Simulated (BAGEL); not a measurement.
# One shape, several levels: triplet C2H4BF

Aim: a comparison of 6 runs (UHF/STO-3G, UHF/3-21G, ROHF/6-31G*, UHF/6-31G*, ROHF/def2-SVPD, UHF/def2-SVPD) of triplet C2H4BF. 

The calculation is run with BAGEL 1.2.2.

20 further runs of the same task are left out: 20 set aside as unsound or not needed.

### Step 1. The system as given

C2H4BF has 8 atoms, charge 0, and is taken as a triplet. SMILES of the parent species: `B/C=C\F`. The shape is that of a GFN2-xTB optimisation. That shape belongs to the parent species and isn't relaxed for this state.

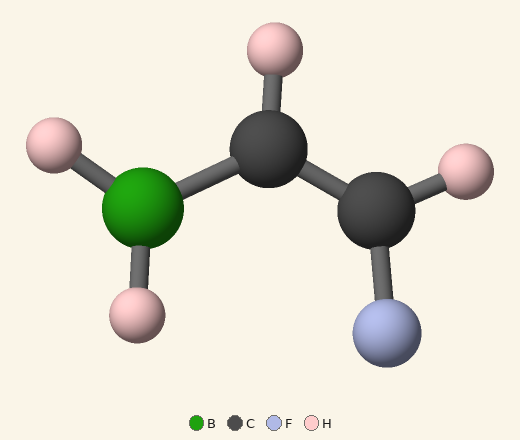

Viewed from a chosen angle; boron green, carbon dark grey, fluorine light blue, hydrogen pink.

### Step 2. A single-point energy at UHF/STO-3G (density fitting with qzvpp-jkfit) (run 1)

calc.json

```json
{ "bagel" : [

{
  "title" : "molecule",
  "basis" : "sto-3g",
  "df_basis" : "qzvpp-jkfit",
  "angstrom" : true,
  "geometry" : [
    { "atom" : "B", "xyz" : [      -0.608820,       1.063590,      -0.508570 ] },
    { "atom" : "C", "xyz" : [       0.470450,      -0.012920,      -0.263890 ] },
    { "atom" : "C", "xyz" : [       0.364110,      -1.013640,       0.608980 ] },
    { "atom" : "F", "xyz" : [      -0.710410,      -1.195560,       1.380350 ] },
    { "atom" : "H", "xyz" : [      -0.407900,       1.911530,      -1.286820 ] },
    { "atom" : "H", "xyz" : [      -1.614730,       1.026670,       0.082600 ] },
    { "atom" : "H", "xyz" : [       1.401910,       0.001880,      -0.814750 ] },
    { "atom" : "H", "xyz" : [       1.105390,      -1.781540,       0.802090 ] }
  ]
},

{ "title" : "uhf", "nopen" : 2 },

{ "title" : "print", "file" : "orbitals.molden", "orbitals" : true }

]}
```

Run with:

```sh
$ BAGEL_NUM_THREADS=1 BAGEL calc.json > calc.out
```

The log of the run:

```text
* using 1 threads per process

  ===============================================================
  ===============================================================

  *** Geometry ***

  { "atom" : "B", "xyz" : [     -1.150503,      2.009894,     -0.961058 ] },
  { "atom" : "C", "xyz" : [      0.889022,     -0.024415,     -0.498680 ] },
  { "atom" : "C", "xyz" : [      0.688068,     -1.915502,      1.150805 ] },
  { "atom" : "F", "xyz" : [     -1.342480,     -2.259281,      2.608483 ] },
  { "atom" : "H", "xyz" : [     -0.770819,      3.612268,     -2.431737 ] },
  { "atom" : "H", "xyz" : [     -3.051397,      1.940125,      0.156091 ] },
  { "atom" : "H", "xyz" : [      2.649226,      0.003553,     -1.539654 ] },
  { "atom" : "H", "xyz" : [      2.088884,     -3.366623,      1.515730 ] },

  Number of auxiliary basis functions:      374

  Since a DF basis is specified, we compute 2- and 3-index integrals:
    o Being stored without compression. Storage requirement is 0.002 GB

  Number of basis functions:       24
  Number of electrons      :       30

    * METHOD: MOLECULE                             0.09

  *** Open-shell HF ***

  === Nuclear Repulsion ===
   100.3185778512

      * DIIS with orbital gradients will be used.

  === UHF iteration (sto-3g) ===
      0       -199.24940365          0.04031926           0.02
      1       -199.34889847          0.01666267           0.02
      2       -199.36485705          0.00534770           0.02
      3       -199.36882091          0.00305526           0.01
      4       -199.37205900          0.00173722           0.02
      5       -199.37356255          0.00043735           0.02
      6       -199.37364489          0.00008952           0.01
      7       -199.37364905          0.00003879           0.01
      8       -199.37365046          0.00000928           0.01
      9       -199.37365085          0.00000606           0.02
     10       -199.37365095          0.00000128           0.02
     11       -199.37365095          0.00000055           0.02
     12       -199.37365096          0.00000031           0.02
     13       -199.37365096          0.00000005           0.01
     14       -199.37365096          0.00000001           0.01
     15       -199.37365096          0.00000000           0.01
    * SCF iteration converged.

    * S^2 (UHF) is 2.0131

    * Permanent dipole moment:
           (   -0.590379,     0.305036,     0.096494) a.u.

    * METHOD: UHF                                  0.30

    * METHOD: PRINT                                0.00

  ===============================================================
```

It took 0.52 s on 1 thread of Arm Neoverse V1, shared host.

### Step 3. A single-point energy at UHF/3-21G (density fitting with qzvpp-jkfit) (run 2)

input.json

```json
{ "bagel" : [

{
  "title" : "molecule",
  "basis" : "3-21g",
  "df_basis" : "qzvpp-jkfit",
  "angstrom" : "true",
  "geometry" : [
    { "atom" : "B", "xyz" : [   -0.608820,    1.063590,   -0.508570 ] },
    { "atom" : "C", "xyz" : [    0.470450,   -0.012920,   -0.263890 ] },
    { "atom" : "C", "xyz" : [    0.364110,   -1.013640,    0.608980 ] },
    { "atom" : "F", "xyz" : [   -0.710410,   -1.195560,    1.380350 ] },
    { "atom" : "H", "xyz" : [   -0.407900,    1.911530,   -1.286820 ] },
    { "atom" : "H", "xyz" : [   -1.614730,    1.026670,    0.082600 ] },
    { "atom" : "H", "xyz" : [    1.401910,    0.001880,   -0.814750 ] },
    { "atom" : "H", "xyz" : [    1.105390,   -1.781540,    0.802090 ] }
  ]
},
{
  "title" : "uhf",
  "nopen" : 2
},
{
  "title" : "print",
  "file" : "orbitals.molden",
  "orbitals" : "true"
}

]}
```

Run with:

```sh
$ BAGEL_NUM_THREADS=1 BAGEL input.json > input.out
```

The log of the run:

```text
* using 1 threads per process

  ===============================================================
  ===============================================================

  *** Geometry ***

  { "atom" : "B", "xyz" : [     -1.150503,      2.009894,     -0.961058 ] },
  { "atom" : "C", "xyz" : [      0.889022,     -0.024415,     -0.498680 ] },
  { "atom" : "C", "xyz" : [      0.688068,     -1.915502,      1.150805 ] },
  { "atom" : "F", "xyz" : [     -1.342480,     -2.259281,      2.608483 ] },
  { "atom" : "H", "xyz" : [     -0.770819,      3.612268,     -2.431737 ] },
  { "atom" : "H", "xyz" : [     -3.051397,      1.940125,      0.156091 ] },
  { "atom" : "H", "xyz" : [      2.649226,      0.003553,     -1.539654 ] },
  { "atom" : "H", "xyz" : [      2.088884,     -3.366623,      1.515730 ] },

  Number of auxiliary basis functions:      374

  Since a DF basis is specified, we compute 2- and 3-index integrals:
    o Being stored without compression. Storage requirement is 0.006 GB

  Number of basis functions:       44
  Number of electrons      :       30

    * METHOD: MOLECULE                             0.10

  *** Open-shell HF ***

  === Nuclear Repulsion ===
   100.3185778512

      * DIIS with orbital gradients will be used.

  === UHF iteration (3-21g) ===
      0       -200.81142963          0.04354086           0.03
      1       -200.89412469          0.02499665           0.03
      2       -200.91233688          0.01448930           0.03
      3       -200.92062048          0.00216124           0.03
      4       -200.92256792          0.00127078           0.03
      5       -200.92325373          0.00077803           0.03
      6       -200.92372282          0.00026463           0.03
      7       -200.92375694          0.00010492           0.03
      8       -200.92376248          0.00002237           0.03
      9       -200.92376296          0.00000897           0.03
     10       -200.92376309          0.00000459           0.03
     11       -200.92376313          0.00000132           0.03
     12       -200.92376314          0.00000042           0.03
     13       -200.92376314          0.00000013           0.03
     14       -200.92376314          0.00000007           0.03
     15       -200.92376314          0.00000004           0.03
     16       -200.92376314          0.00000002           0.03
     17       -200.92376314          0.00000001           0.03
    * SCF iteration converged.

    * S^2 (UHF) is 2.0129

    * Permanent dipole moment:
           (   -1.022260,     0.450910,     0.228119) a.u.

    * METHOD: UHF                                  0.68

    * METHOD: PRINT                                0.01

  ===============================================================
```

It took 0.91 s on 1 thread of Arm Neoverse V1, shared host.

Runs 3 to 4 aren't shown in full; the table further down has their settings and results.

### Step 4. A single-point energy at ROHF/def2-SVPD (density fitting with qzvpp-jkfit) (run 5)

Changes to input.json since step 3:

```diff
@@ -4,5 +4,5 @@
   "title" : "molecule",
-  "basis" : "3-21g",
+  "basis" : "def2-svpd.json",
   "df_basis" : "qzvpp-jkfit",
-  "angstrom" : "true",
+  "angstrom" : true,
   "geometry" : [
@@ -19,3 +19,3 @@
 {
-  "title" : "uhf",
+  "title" : "rohf",
   "nopen" : 2
@@ -25,3 +25,3 @@
   "file" : "orbitals.molden",
-  "orbitals" : "true"
+  "orbitals" : true
 }
```

The basis set def2-SVPD is read from a file made from the Basis Set Exchange's data (not shown).

Run with:

```sh
$ BAGEL_NUM_THREADS=1 BAGEL input.json > input.out
```

The log of the run:

```text
* using 1 threads per process

  ===============================================================
  ===============================================================

  *** Geometry ***

  { "atom" : "B", "xyz" : [     -1.150503,      2.009894,     -0.961058 ] },
  { "atom" : "C", "xyz" : [      0.889022,     -0.024415,     -0.498680 ] },
  { "atom" : "C", "xyz" : [      0.688068,     -1.915502,      1.150805 ] },
  { "atom" : "F", "xyz" : [     -1.342480,     -2.259281,      2.608483 ] },
  { "atom" : "H", "xyz" : [     -0.770819,      3.612268,     -2.431737 ] },
  { "atom" : "H", "xyz" : [     -3.051397,      1.940125,      0.156091 ] },
  { "atom" : "H", "xyz" : [      2.649226,      0.003553,     -1.539654 ] },
  { "atom" : "H", "xyz" : [      2.088884,     -3.366623,      1.515730 ] },

  Number of auxiliary basis functions:      374

  Since a DF basis is specified, we compute 2- and 3-index integrals:
    o Being stored without compression. Storage requirement is 0.040 GB

  Number of basis functions:      115
  Number of electrons      :       30

    * METHOD: MOLECULE                             0.17

  *** Open-shell HF ***

  === Nuclear Repulsion ===
   100.3185778512

      * DIIS with orbital gradients will be used.

  === ROHF iteration (def2-svpd.json) ===
      0       -201.66510001          0.03184187           0.11
      1       -201.80635736          0.02182926           0.12
      2       -201.84850196          0.01319823           0.12
      3       -201.87837331          0.00176500           0.12
      4       -201.88009630          0.00080170           0.12
      5       -201.88074063          0.00047374           0.12
      6       -201.88106435          0.00015681           0.12
      7       -201.88111525          0.00009059           0.12
      8       -201.88112502          0.00002787           0.12
      9       -201.88112656          0.00001144           0.12
     10       -201.88112559          0.00000461           0.11
     11       -201.88112562          0.00000243           0.11
     12       -201.88112557          0.00000122           0.12
     13       -201.88112558          0.00000061           0.12
     14       -201.88112559          0.00000033           0.12
     15       -201.88112560          0.00000017           0.12
     16       -201.88112561          0.00000010           0.12
     17       -201.88112561          0.00000005           0.11
     18       -201.88112560          0.00000002           0.12
     19       -201.88112560          0.00000001           0.12
     20       -201.88112560          0.00000001           0.12
    * SCF iteration converged.

    * S^2 (ROHF) is 2.0000

    * Permanent dipole moment:
           (   -0.973989,     0.479997,     0.175948) a.u.

    * METHOD: ROHF                                 2.59

    * METHOD: PRINT                                0.03

  ===============================================================
```

Run time: 2.9 s. Hardware: 1 thread of Arm Neoverse V1, shared host; peak memory 0.12 GiB.

### Step 5. A single-point energy at UHF/def2-SVPD (density fitting with qzvpp-jkfit) (run 6)

calc.json

```json
{ "bagel" : [

{
  "title" : "molecule",
  "basis" : "def2-svpd.json",
  "df_basis" : "qzvpp-jkfit",
  "angstrom" : true,
  "geometry" : [
    { "atom" : "B", "xyz" : [   -0.608820,    1.063590,   -0.508570 ] },
    { "atom" : "C", "xyz" : [    0.470450,   -0.012920,   -0.263890 ] },
    { "atom" : "C", "xyz" : [    0.364110,   -1.013640,    0.608980 ] },
    { "atom" : "F", "xyz" : [   -0.710410,   -1.195560,    1.380350 ] },
    { "atom" : "H", "xyz" : [   -0.407900,    1.911530,   -1.286820 ] },
    { "atom" : "H", "xyz" : [   -1.614730,    1.026670,    0.082600 ] },
    { "atom" : "H", "xyz" : [    1.401910,    0.001880,   -0.814750 ] },
    { "atom" : "H", "xyz" : [    1.105390,   -1.781540,    0.802090 ] }
  ]
},
{
  "title" : "uhf",
  "nopen" : 2
},
{
  "title" : "print",
  "file" : "orbitals.molden",
  "orbitals" : true
}

]}
```

The basis set def2-SVPD is read from a file made from the Basis Set Exchange's data (not shown).

Run with:

```sh
$ BAGEL_NUM_THREADS=1 BAGEL calc.json > calc.out
```

The log of the run:

```text
* using 1 threads per process

  ===============================================================
  ===============================================================

  *** Geometry ***

  { "atom" : "B", "xyz" : [     -1.150503,      2.009894,     -0.961058 ] },
  { "atom" : "C", "xyz" : [      0.889022,     -0.024415,     -0.498680 ] },
  { "atom" : "C", "xyz" : [      0.688068,     -1.915502,      1.150805 ] },
  { "atom" : "F", "xyz" : [     -1.342480,     -2.259281,      2.608483 ] },
  { "atom" : "H", "xyz" : [     -0.770819,      3.612268,     -2.431737 ] },
  { "atom" : "H", "xyz" : [     -3.051397,      1.940125,      0.156091 ] },
  { "atom" : "H", "xyz" : [      2.649226,      0.003553,     -1.539654 ] },
  { "atom" : "H", "xyz" : [      2.088884,     -3.366623,      1.515730 ] },

  Number of auxiliary basis functions:      374

  Since a DF basis is specified, we compute 2- and 3-index integrals:
    o Being stored without compression. Storage requirement is 0.040 GB

  Number of basis functions:      115
  Number of electrons      :       30

    * METHOD: MOLECULE                             0.17

  *** Open-shell HF ***

  === Nuclear Repulsion ===
   100.3185778512

      * DIIS with orbital gradients will be used.

  === UHF iteration (def2-svpd.json) ===
      0       -201.66510001          0.03184187           0.11
      1       -201.81186304          0.02174820           0.11
      2       -201.85556835          0.01304519           0.11
      3       -201.88463086          0.00176314           0.11
      4       -201.88674153          0.00083211           0.11
      5       -201.88748605          0.00050670           0.11
      6       -201.88793830          0.00017356           0.11
      7       -201.88798584          0.00009617           0.11
      8       -201.88800051          0.00002963           0.11
      9       -201.88800172          0.00001285           0.11
     10       -201.88800200          0.00000594           0.11
     11       -201.88800207          0.00000320           0.11
     12       -201.88800209          0.00000159           0.11
     13       -201.88800209          0.00000071           0.11
     14       -201.88800209          0.00000031           0.11
     15       -201.88800209          0.00000014           0.11
     16       -201.88800209          0.00000008           0.11
     17       -201.88800209          0.00000005           0.11
     18       -201.88800209          0.00000003           0.11
     19       -201.88800209          0.00000001           0.11
     20       -201.88800209          0.00000001           0.11
    * SCF iteration converged.

    * S^2 (UHF) is 2.0156

    * Permanent dipole moment:
           (   -0.955237,     0.450290,     0.189201) a.u.

    * METHOD: UHF                                  2.51

    * METHOD: PRINT                                0.03

  ===============================================================
```

Wall time 2.9 s (1 thread of Arm Neoverse V1, shared host); peak memory 0.12 GiB.

### Step 6. The series

| run | level | energy (Eh) | dipole moment (D) | ⟨S²⟩ | wall time |
| --- | --- | --- | --- | --- | --- |
| 1 | UHF/STO-3G (density fitting with qzvpp-jkfit) | -199.373651 | 1.71 | 2.013 | 0.52 s |
| 2 | UHF/3-21G (density fitting with qzvpp-jkfit) | -200.923763 | 2.90 | 2.013 | 0.91 s |
| 3 | ROHF/6-31G* (density fitting with qzvpp-jkfit, spherical functions) | -202.023508 | 2.84 | 2.000 | 1.3 s |
| 4 | UHF/6-31G* (density fitting with qzvpp-jkfit, spherical functions) | -202.030222 | 2.76 | 2.015 | 1.3 s |
| 5 | ROHF/def2-SVPD (density fitting with qzvpp-jkfit) | -201.881126 | 2.80 | 2.000 | 2.9 s |
| 6 | UHF/def2-SVPD (density fitting with qzvpp-jkfit) | -201.888002 | 2.73 | 2.016 | 2.9 s |

### Step 7. Results

| quantity | value |
| --- | --- |
| run 6: total energy | -201.88800 Eh |
| run 6: dipole moment | 2.73 D |
| run 6: ⟨S²⟩ | 2.016 |

In words: The dipole moment (its size) runs from 1.71 D (UHF/STO-3G) to 2.90 D (UHF/3-21G). In run 1 the basis is minimal, so the values are rough. All runs together took 9.9 s, the longest 2.9 s.
